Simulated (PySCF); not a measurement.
# C₇H₁₁N: runs on many settings

Which settings matter for C₇H₁₁N (`C=CCC(=C)/C=N/C`)?

Programs: PySCF 2.14.0, with density-fitted response routines of our own. Each step states its level of theory. These are calculated values for one molecule, in the gas phase or a continuum, unless marked as measured. Atoms count from 0, in the outputs and in this text.

## 1. The molecule as given

19 atoms, charge 0, multiplicity 1; geometry from: GFN2-xTB.

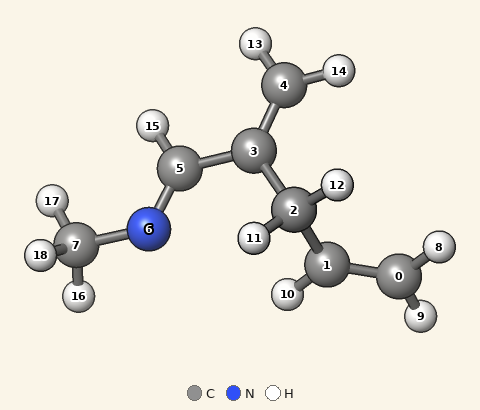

As it starts; carbon grey, nitrogen blue, hydrogen white, atoms numbered; sticks join atoms by distance.

## 2. NMR shieldings: PBE0/6-311G**

What the job is given:

```
{"job": {"kind": "nmr", "xc": "PBE0", "basis": "6-311G**", "pop": true, "grid": 4}, "charge": 0, "multiplicity": 1}
C     -2.937105    -0.902352    -0.347564
C     -1.624055    -0.798638    -0.417159
C     -0.896988     0.403201    -0.941072
C     -0.078781     1.015469     0.164368
C     -0.501457     2.063262     0.869880
C      1.202342     0.393836     0.463378
N      1.645643    -0.571276    -0.217109
C      2.904639    -1.159510     0.093373
H     -3.588720    -0.111793    -0.683613
H     -3.421585    -1.782973     0.038953
H     -0.984510    -1.599213    -0.072636
H     -0.217693     0.083759    -1.733660
H     -1.608970     1.130756    -1.331888
H      0.081310     2.480414     1.674684
H     -1.444045     2.540876     0.664240
H      1.759637     0.823979     1.311408
H      2.747055    -2.221922     0.287963
H      3.408230    -0.698876     0.955791
H      3.545250    -1.079750    -0.786799
```

Level: GIAO PBE0/6-311G** NMR shielding, non-relativistic, gas phase.

Started as:

```console
$ OMP_NUM_THREADS=1 python probes_run.py task.json out
```

The driver reads the jobs from task.json and runs them one after another.

Standard output:

```text
coarse grid: 15488 points
cycle   1  E = -327.6889027296  dE =  9.869e-01  |g| = 4.388e-01  |ddm| = 3.427e+00
cycle   2  E = -327.6762437588  dE =  1.266e-02  |g| = 5.187e-01  |ddm| = 9.018e-01
cycle   3  E = -327.7370429385  dE = -6.080e-02  |g| = 1.473e-01  |ddm| = 5.384e-01
cycle   4  E = -327.7414408822  dE = -4.398e-03  |g| = 4.386e-02  |ddm| = 1.357e-01
cycle   5  E = -327.7418725986  dE = -4.317e-04  |g| = 1.053e-02  |ddm| = 4.780e-02
cycle   6  E = -327.7418978710  dE = -2.527e-05  |g| = 4.308e-03  |ddm| = 1.224e-02
cycle   7  E = -327.7419023341  dE = -4.463e-06  |g| = 1.135e-03  |ddm| = 3.866e-03
final grid: 400920 points
cycle   8  E = -327.7312958465  dE = -4.877e-05  |g| = 8.657e-03  |ddm| = 4.114e-02
cycle   9  E = -327.7312889658  dE =  6.881e-06  |g| = 1.000e-02  |ddm| = 1.632e-02
cycle  10  E = -327.7313138451  dE = -2.488e-05  |g| = 2.597e-03  |ddm| = 9.755e-03
cycle  11  E = -327.7313155228  dE = -1.678e-06  |g| = 2.706e-04  |ddm| = 2.029e-03
cycle  12  E = -327.7313155327  dE = -9.917e-09  |g| = 1.793e-04  |ddm| = 3.904e-04
cycle  13  E = -327.7313155398  dE = -7.063e-09  |g| = 4.886e-05  |ddm| = 1.764e-04
cycle  14  E = -327.7313155403  dE = -5.089e-10  |g| = 1.260e-05  |ddm| = 4.150e-05
converged SCF energy = -327.7313155403

GIAO shielding tensors (ppm)
atom      isotropic    diamagn.    paramagn.     s11        s22        s33       span
  0 C       74.086     252.368    -178.282    -32.838     95.295    159.802    192.640
  1 C       44.631     254.931    -210.300    -79.104     50.569    162.428    241.532
  2 C      146.852     245.480     -98.628    129.467    149.557    161.534     32.068
  3 C       35.169     258.732    -223.563    -78.953     28.702    155.756    234.709
  4 C       61.690     252.725    -191.036    -44.381     72.666    156.784    201.165
  5 C       25.300     255.018    -229.718    -67.345     49.924     93.322    160.667
  6 N     -103.411     325.891    -429.302   -482.568    -90.203    262.538    745.106
  7 C      139.782     243.575    -103.793    114.607    123.669    181.069     66.462
  8 H       26.791      31.704      -4.913     23.419     26.358     30.596      7.177
  9 H       27.035      30.243      -3.208     24.362     25.917     30.827      6.465
 10 H       25.648      33.238      -7.590     22.185     24.450     30.309      8.124
 11 H       28.049      31.605      -3.557     24.605     27.743     31.798      7.194
 12 H       29.386      33.691      -4.304     26.520     29.206     32.433      5.913
 13 H       26.504      32.002      -5.498     23.552     25.845     30.114      6.562
 14 H       26.145      32.253      -6.108     22.838     25.225     30.373      7.535
 15 H       23.850      32.555      -8.705     22.204     23.849     25.496      3.292
 16 H       27.968      28.783      -0.815     24.968     27.180     31.757      6.789
 17 H       28.772      28.649       0.124     26.490     27.273     32.555      6.065
 18 H       27.994      28.079      -0.085     25.078     26.908     31.996      6.918
```

It took 32 s on 1 thread of AMD EPYC 9R45, shared host; peak memory 0.91 GiB.

Shifts follow as δ = σ(reference) − σ, with reference shieldings (ppm) from runs at the same level and on the same kind of geometry: 1H TMS 32.08, 13C TMS 190.4, 15N NH3 274.6. The references are single molecules in the gas phase, so shifts against H2O, NH3, PH3, H3PO4 or CFCl3 are not on the usual liquid scales and can be off by tens of ppm. Atoms listed in one row are averaged.

```
        atoms                              environment  σ (ppm)  δ (ppm)
           C5                               C=N carbon     25.3    165.1
           C3          fully substituted alkene carbon     35.2    155.2
           C1                                alkene CH     44.6    145.8
           C4                     terminal =CH2 carbon     61.7    128.7
           C0                     terminal =CH2 carbon     74.1    116.3
           C7                methyl carbon bonded to N    139.8     50.6
           C2                          allylic sp3 CH2    146.9     43.5
          H15                 hydrogen on a C=N carbon    23.85     8.23
          H10                 hydrogen on an alkene CH    25.65     6.43
          H14       hydrogen on a terminal =CH2 carbon    26.15     5.94
          H13       hydrogen on a terminal =CH2 carbon    26.50     5.58
           H8       hydrogen on a terminal =CH2 carbon    26.79     5.29
           H9       hydrogen on a terminal =CH2 carbon    27.04     5.05
H16, H17, H18  hydrogen on a methyl carbon bonded to N    28.24     3.84
     H11, H12           hydrogen on an allylic sp3 CH2    28.72     3.36
           N6                           imine nitrogen   -103.4    378.0
```

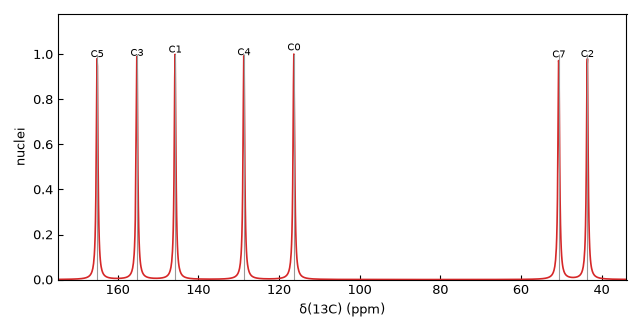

13C lines at the computed shifts, without couplings. Lines are broadened to a width of 0.49 ppm (Lorentzian).

The run also stored atomic charges by several schemes (e):

```
atoms  Mulliken    IAO  Hirshfeld  ESP fit
   C0     -0.22  -0.34      -0.12    -0.46
   C1     -0.13  -0.12      -0.04    -0.07
   C2     -0.25  -0.28      -0.07    -0.12
   C3     -0.15   0.02       0.01    -0.03
   C4     -0.15  -0.31      -0.10    -0.49
   C5      0.11   0.02       0.04     0.34
   N6     -0.31  -0.27      -0.13    -0.30
   C7     -0.22  -0.32      -0.08    -0.42
```

IAO charges:

C0 -0.34; C1 -0.12; C2 -0.28; C3 0.02; C4 -0.31; C5 0.02; N6 -0.27; C7 -0.32; H8 0.14; H9 0.15; H10 0.15; H11 0.17; H12 0.14; H13 0.15; H14 0.16; H15 0.10; H16 0.16; H17 0.11; H18 0.16

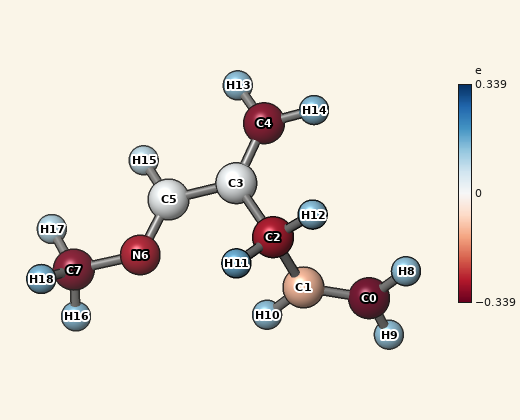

IAO charges, as colours on the atoms.

Mayer bond orders: C0–C1 1.94, C1–C2 0.99, C2–C3 1.00, C3–C4 1.84, C3–C5 1.08, C5–N6 1.86, N6–C7 1.01.

## 3. J couplings: BLYP/cc-pVDZ in water

Settings changed since step 2:

```diff
@@ -1,2 +1,2 @@
-{"job": {"kind": "nmr", "xc": "PBE0", "basis": "6-311G**", "pop": true, "grid": 4}, "charge": 0, "multiplicity": 1}
+{"job": {"kind": "j", "xc": "BLYP", "basis": "cc-pVDZ", "solvent": "water"}, "charge": 0, "multiplicity": 1}
 C     -2.937105    -0.902352    -0.347564
```

Method: BLYP/cc-pVDZ indirect spin-spin coupling, non-relativistic, IEF-PCM water.

Standard output:

```text
coarse grid: 15488 points
cycle   1  E = -327.7522498192  dE =  7.899e-01  |g| = 6.072e-01  |ddm| = 8.995e+00
cycle   2  E = -327.6555829246  dE =  9.667e-02  |g| = 8.627e-01  |ddm| = 3.119e+00
cycle   3  E = -327.8488579416  dE = -1.933e-01  |g| = 2.287e-01  |ddm| = 1.701e+00
cycle   4  E = -327.8608642690  dE = -1.201e-02  |g| = 4.862e-02  |ddm| = 3.586e-01
cycle   5  E = -327.8613640881  dE = -4.998e-04  |g| = 1.893e-02  |ddm| = 9.635e-02
cycle   6  E = -327.8614487336  dE = -8.465e-05  |g| = 7.856e-03  |ddm| = 3.958e-02
cycle   7  E = -327.8614643978  dE = -1.566e-05  |g| = 2.428e-03  |ddm| = 1.325e-02
cycle   8  E = -327.8614658453  dE = -1.448e-06  |g| = 5.252e-04  |ddm| = 4.290e-03
final grid: 148544 points
cycle   9  E = -327.8973634472  dE = -3.633e-05  |g| = 1.065e-02  |ddm| = 8.453e-02
cycle  10  E = -327.8973399998  dE =  2.345e-05  |g| = 1.401e-02  |ddm| = 4.987e-02
cycle  11  E = -327.8973938328  dE = -5.383e-05  |g| = 2.365e-03  |ddm| = 2.859e-02
cycle  12  E = -327.8973952122  dE = -1.379e-06  |g| = 3.656e-04  |ddm| = 3.548e-03
cycle  13  E = -327.8973952416  dE = -2.942e-08  |g| = 1.224e-04  |ddm| = 7.096e-04
cycle  14  E = -327.8973952454  dE = -3.780e-09  |g| = 1.745e-05  |ddm| = 2.350e-04
cycle  15  E = -327.8973952454  dE = -5.241e-11  |g| = 1.063e-05  |ddm| = 3.847e-05
converged SCF energy = -327.8973952454

Indirect spin-spin couplings (Hz)
  i      j    bonds     total        FC       PSO       DSO        SD
  0 C    1 C    1     84.419    92.951    -8.686     0.154         -
  0 C    2 C    2     -0.141     0.215    -0.322    -0.033         -
  0 C    3 C    3      3.016     2.910     0.135    -0.028         -
  0 C    8 H    1    152.130   151.157     0.301     0.671         -
  0 C    9 H    1    154.721   153.743     0.347     0.632         -
  0 C   10 H    2      2.030     3.722    -1.176    -0.517         -
  0 C   11 H    3      5.727     5.966     0.142    -0.381         -
  0 C   12 H    3      5.598     5.874    -0.318     0.042         -
  1 C    2 C    1     51.749    52.777    -1.269     0.240         -
  1 C    3 C    2     -5.321    -5.114    -0.279     0.073         -
  1 C    4 C    3      2.169     2.092     0.096    -0.018         -
  1 C    5 C    3      0.575     0.556    -0.004     0.022         -
  1 C    6 N    4     -0.526    -0.542     0.008    -0.019     0.027
  1 C    8 H    2     -0.276     1.649    -1.429    -0.496         -
  1 C    9 H    2      1.068     2.897    -1.306    -0.523         -
  1 C   10 H    1    151.144   150.303    -0.119     0.959         -
  1 C   11 H    2     -6.038    -6.026     0.003    -0.014         -
  1 C   12 H    2     -1.819    -1.522    -0.208    -0.088         -
  1 C   13 H    4     -1.056    -1.003     0.191    -0.245         -
  1 C   14 H    4     -0.834    -0.839     0.028    -0.024         -
  1 C   15 H    4     -0.274    -0.214     0.160    -0.220         -
  1 C   16 H    6     -0.233    -0.222    -0.024     0.013         -
  1 C   18 H    6     -0.330    -0.289     0.086    -0.127         -
  2 C    3 C    1     52.136    53.015    -1.159     0.280         -
  2 C    4 C    2      0.148     0.435    -0.267    -0.020         -
  2 C    5 C    2      0.100     0.180    -0.107     0.028         -
  2 C    6 N    3     -1.918    -1.962     0.060    -0.022     0.006
  2 C    8 H    3      5.433     5.548    -0.157     0.042         -
  2 C    9 H    3      8.072     8.316     0.205    -0.449         -
  2 C   10 H    2      4.816     4.985    -0.040    -0.129         -
  2 C   11 H    1    150.343   148.759     0.554     1.031         -
  2 C   12 H    1    144.412   142.840     0.563     1.009         -
  2 C   13 H    3      6.331     6.580     0.198    -0.447         -
  2 C   14 H    3      4.603     4.667    -0.136     0.073         -
  2 C   15 H    3      1.778     1.945     0.238    -0.405         -
  2 C   16 H    5      0.150     0.191     0.095    -0.136         -
  2 C   17 H    5      0.286     0.368     0.143    -0.225         -
  3 C    4 C    1     82.428    90.636    -8.416     0.208         -
  3 C    5 C    1     79.025    81.357    -2.634     0.302         -
  3 C    6 N    2     -7.756    -8.094    -0.014    -0.003     0.355
  3 C    7 C    3      9.029     9.021     0.079    -0.071         -
  3 C    8 H    4     -0.908    -0.875     0.044    -0.077         -
  3 C    9 H    4     -0.875    -0.830     0.172    -0.217         -
  3 C   10 H    3      1.373     1.317    -0.088     0.145         -
  3 C   11 H    2     -4.919    -4.920    -0.083     0.085         -
  3 C   12 H    2     -1.088    -0.871    -0.231     0.014         -
  3 C   13 H    2      1.189     3.038    -1.469    -0.381         -
  3 C   14 H    2     -0.139     1.656    -1.430    -0.364         -
  3 C   15 H    2     12.372    12.940    -0.469    -0.099         -
  3 C   16 H    4     -2.123    -2.022     0.140    -0.241         -
  3 C   17 H    4     -0.384    -0.306     0.120    -0.197         -
  3 C   18 H    4     -2.117    -2.018     0.138    -0.237         -
  4 C    5 C    2      0.409     0.441    -0.027    -0.004         -
  4 C    6 N    3     -3.948    -2.808    -0.044     0.036    -1.133
  4 C    7 C    4     -0.568    -0.592     0.087    -0.063         -
  4 C   11 H    3      5.143     5.392     0.183    -0.433         -
  4 C   12 H    3      4.522     4.774    -0.313     0.061         -
  4 C   13 H    1    157.240   156.494     0.052     0.694         -
  4 C   14 H    1    158.964   158.216     0.050     0.698         -
  4 C   15 H    3      2.521     2.684    -0.222     0.059         -
  4 C   16 H    5      2.065     2.169     0.137    -0.241         -
  4 C   18 H    5      2.054     2.156     0.131    -0.234         -
  5 C    6 N    1    -17.429   -22.702     6.592    -0.088    -1.230
  5 C    7 C    2     -1.672    -1.190    -0.420    -0.062         -
  5 C   11 H    3      1.923     2.072    -0.285     0.136         -
  5 C   12 H    3      3.229     3.367     0.226    -0.365         -
  5 C   13 H    3      6.249     6.257    -0.150     0.141         -
  5 C   14 H    3      8.891     9.133     0.183    -0.425         -
  5 C   15 H    1    149.960   149.310    -0.491     1.141         -
  5 C   16 H    3      7.217     7.528     0.131    -0.443         -
  5 C   17 H    3      8.064     8.441    -0.461     0.085         -
  5 C   18 H    3      7.107     7.422     0.125    -0.440         -
  6 N    7 C    1     -5.144    -5.683     0.981    -0.084    -0.358
  6 N   11 H    4      0.294     0.298     0.194    -0.198     0.002
  6 N   12 H    4     -0.222    -0.305    -0.041     0.113     0.011
  6 N   13 H    4      0.451     0.495    -0.133     0.115    -0.026
  6 N   15 H    2      3.572     2.165     1.256     0.203    -0.053
  6 N   16 H    2     -0.133    -0.250     0.105     0.050    -0.039
  6 N   17 H    2     -0.102    -0.292     0.101     0.116    -0.027
  6 N   18 H    2     -0.050    -0.159     0.098     0.051    -0.040
  7 C   13 H    5      0.293     0.315     0.129    -0.151         -
  7 C   14 H    5      0.540     0.618     0.193    -0.271         -
  7 C   15 H    3     10.907    11.090    -0.184     0.000         -
  7 C   16 H    1    137.007   135.825     0.469     0.714         -
  7 C   17 H    1    131.114   129.930     0.440     0.744         -
  7 C   18 H    1    136.582   135.397     0.474     0.712         -
  8 H    9 H    2      0.754     1.534     2.661    -3.441         -
  8 H   10 H    3     10.298    11.877     1.632    -3.212         -
  8 H   11 H    4     -2.044    -1.668     0.771    -1.146         -
  8 H   12 H    4      0.203    -0.299    -1.169     1.672         -
  8 H   13 H    6     -0.300    -0.050     0.492    -0.742         -
  8 H   14 H    6      0.276     0.055    -0.503     0.723         -
  8 H   15 H    6     -0.341    -0.054     0.620    -0.907         -
  8 H   16 H    8     -0.199    -0.008     0.401    -0.592         -
  8 H   17 H    8     -0.200     0.016     0.488    -0.704         -
  8 H   18 H    8     -0.204    -0.002     0.461    -0.663         -
  9 H   10 H    3      6.051     6.501     0.148    -0.597         -
  9 H   11 H    4     -2.056    -1.526     1.038    -1.568         -
  9 H   12 H    4     -0.736    -0.117     1.003    -1.623         -
  9 H   13 H    6     -0.404    -0.117     0.578    -0.865         -
  9 H   14 H    6     -0.256    -0.051     0.398    -0.602         -
  9 H   15 H    6     -0.306    -0.048     0.544    -0.801         -
  9 H   17 H    8     -0.161     0.005     0.379    -0.545         -
  9 H   18 H    8     -0.189    -0.014     0.404    -0.578         -
 10 H   11 H    3      2.549     2.454     0.184    -0.089         -
 10 H   12 H    3      6.648     7.626     1.739    -2.717         -
 10 H   13 H    5     -0.229     0.070     0.640    -0.939         -
 10 H   14 H    5     -0.275     0.058     0.716    -1.048         -
 10 H   15 H    5     -0.159     0.063     0.440    -0.662         -
 10 H   16 H    7      0.280     0.042    -0.589     0.827         -
 11 H   12 H    2     -8.518    -8.155     1.629    -1.992         -
 11 H   13 H    4     -0.715    -0.128     1.138    -1.726         -
 11 H   14 H    4     -1.205    -0.745     0.961    -1.421         -
 11 H   15 H    4     -0.765    -0.182     1.017    -1.601         -
 11 H   16 H    6     -0.391    -0.306     0.247    -0.332         -
 11 H   17 H    6     -0.290    -0.032     0.625    -0.884         -
 11 H   18 H    6     -0.167    -0.195    -0.078     0.106         -
 12 H   13 H    4     -0.642    -0.043     0.964    -1.563         -
 12 H   16 H    6     -0.378    -0.075     0.712    -1.015         -
 12 H   17 H    6     -0.187     0.141     0.750    -1.078         -
 12 H   18 H    6     -0.410    -0.158     0.589    -0.841         -
 13 H   14 H    2      0.127     0.901     2.538    -3.312         -
 13 H   15 H    4      0.365    -0.199    -1.167     1.732         -
 13 H   16 H    6     -1.200    -0.969     0.514    -0.744         -
 13 H   18 H    6     -1.159    -0.938     0.490    -0.711         -
 14 H   15 H    4     -1.008    -0.422     0.998    -1.584         -
 14 H   16 H    6     -1.375    -1.060     0.640    -0.955         -
 14 H   17 H    6     -0.301    -0.020     0.588    -0.869         -
 14 H   18 H    6     -1.321    -1.012     0.624    -0.933         -
 15 H   16 H    4     -2.259    -1.816     0.839    -1.282         -
 15 H   17 H    4      0.964     0.374    -1.331     1.921         -
 15 H   18 H    4     -2.271    -1.837     0.823    -1.257         -
 16 H   17 H    2     -7.629    -7.051     1.996    -2.574         -
 16 H   18 H    2    -14.539   -14.027     2.016    -2.528         -
 17 H   18 H    2     -7.794    -7.217     2.000    -2.577         -
```

Wall time 12 s (1 thread of AMD EPYC 9R45, shared host); peak memory 0.73 GiB.

This basis has no tight s functions, so the Fermi-contact terms are rough.

Beyond four bonds or across contacts, the largest of 1 Hz or more: C4–H16 2.1 Hz, C4–H18 2.1 Hz, H14–H16 -1.4 Hz, H14–H18 -1.3 Hz.

Couplings of 1 Hz or more over one to four bonds, nine at most for each number, with means over like pairs (isotopes 13C, 1H, 15N):

```
   pair  bonds  J (Hz)  Fermi contact (Hz)  dihedral (°)
 C4–H14      1   159.0               158.2             –
 C4–H13      1   157.2               156.5             –
  C0–H9      1   154.7               153.7             –
  C0–H8      1   152.1               151.2             –
 C1–H10      1   151.1               150.3             –
 C5–H15      1   150.0               149.3             –
 C2–H11      1   147.4               145.8             –
 C7–H16      1   134.9               133.7             –
  C0–C1      1    84.4                93.0             –
 C3–H15      2    12.4                12.9             –
H16–H17      2   -10.0                -9.4             –
H11–H12      2    -8.5                -8.2             –
  C3–N6      2    -7.8                -8.1             –
  C1–C3      2    -5.3                -5.1             –
 C2–H10      2     4.8                 5.0             –
 C1–H11      2    -3.9                -3.8             –
 N6–H15      2     3.6                 2.2             –
 C3–H11      2    -3.0                -2.9             –
 C7–H15      3    10.9                11.1             0
 H8–H10      3    10.3                11.9           180
  C3–C7      3     9.0                 9.0           180
 C5–H14      3     8.9                 9.1           180
  C2–H9      3     8.1                 8.3          -180
 C5–H16      3     7.5                 7.8             –
 C2–H13      3     6.3                 6.6           179
 C5–H13      3     6.2                 6.3             0
 H9–H10      3     6.1                 6.5            -1
 C3–H16      4    -1.5                -1.4             –
 H9–H11      4    -1.4                -0.8             –
H15–H16      4    -1.2                -1.1             –
 C1–H13      4    -1.1                -1.0             –
H14–H15      4    -1.0                -0.4             –
```

Means hide unlike values in this fixed geometry: H16–H17 from -14.5 to -7.6 Hz; C1–H11 from -6.0 to -1.8 Hz. They hold only if the pairs exchange fast.

The spin-dipole term was solved for some atoms only; pairs without it lack that part.

Quadrupole couplings from the field gradients of the same density:

```
atom  isotope  eQq/h (MHz)     η
  N6      14N       -4.505  0.27
```

Shifts (PBE0/6-311G**, unscaled) and these couplings together give the proton spectrum at 400 MHz below.

1H NMR δ 8.23 (quint, J = 1.1 Hz, 1H), 6.43 (ddt, J = 10.3, 6.1, 4.6 Hz, 1H), 5.94 (quint, J = 1.0 Hz, 1H), 5.58 (s, 1H), 5.29 (d, J = 10.3 Hz, 1H), 5.05 (dt, J = 6.1, 1.4 Hz, 1H), 3.84 (t, J = 1.1 Hz, 3H), 3.36 (dd, J = 4.6, 1.4 Hz, 2H). The letters are first-order; like nuclei with unlike couplings give more lines.

[end of part 1 of 3]
